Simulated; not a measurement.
# KYSe₂: infrared lines

KYSe₂, tetragonal, space group I4̄2d (No. 122); a = 7.608 Å and c = 10.557 Å. The modes were computed with PBE by linear response (a plane-wave cutoff of 420 eV and 4 × 4 × 4 k-points), at the computed lattice constants. Each line is drawn with a width of 6 cm⁻¹, chosen for the plot; the lines are those of transverse modes, and the longitudinal ones of polar modes lie higher.

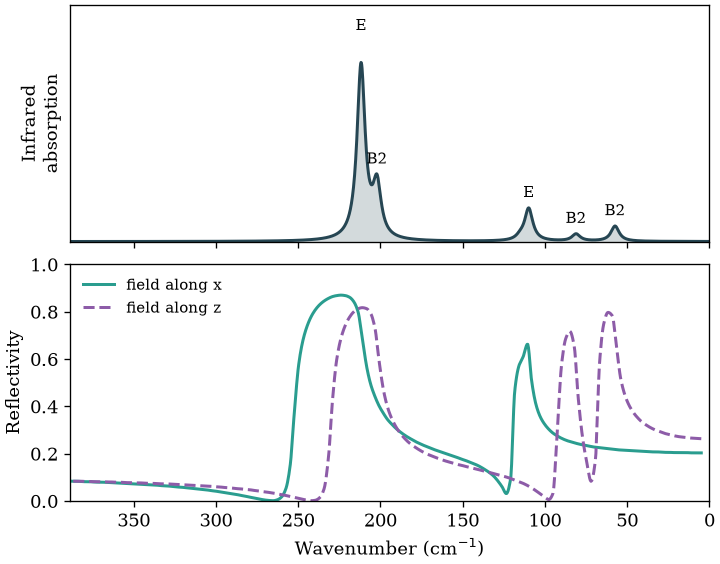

## Questions

1. At which wavenumber is the strongest infrared line?
2. How many lines does the infrared spectrum show, counting those above 3 % of the strongest?

## Answers

1. 211.8 cm⁻¹.
2. Five, although there are 21 optical modes at the zone centre.

| frequency (cm⁻¹) | modes | symmetry | infrared (strongest = 100) |
| --- | --- | --- | --- |
| 49.1 | 2 | E | 0 |
| 57.4 | 1 | B2 | 8.8 |
| 61.7 | 1 | B1 | 0 |
| 66.8 | 1 | A2 | 0 |
| 81.1 | 1 | B2 | 4.1 |
| 84.2 | 2 | E | 0 |
| 94.5 | 1 | B1 | 0 |
| 109.9 | 2 | E | 19 |
| 115.0 | 2 | E | 1.8 |
| 131.0 | 1 | A1 | 0 |
| 180.8 | 1 | B1 | 0 |
| 195.5 | 1 | A2 | 0 |
| 202.1 | 1 | B2 | 29 |
| 205.6 | 2 | E | 1.3 |
| 211.8 | 2 | E | 100 |

With the field along x more than 80 % of the light is reflected from about 215 to 240 cm⁻¹: the reststrahlen band. The reflectivity treats each mode as an oscillator whose damping is assumed to be 2 % of its frequency.

This is a hypothetical crystal: its structure was drawn up for calculations, not measured.

Measured cost: 3.6 min on 4 threads of AMD EPYC 9R45 (Zen 5), shared host (DFPT phonons, PBE, KYSe2, 8 atoms, k-mesh 4×4×4, cutoff 420 eV).
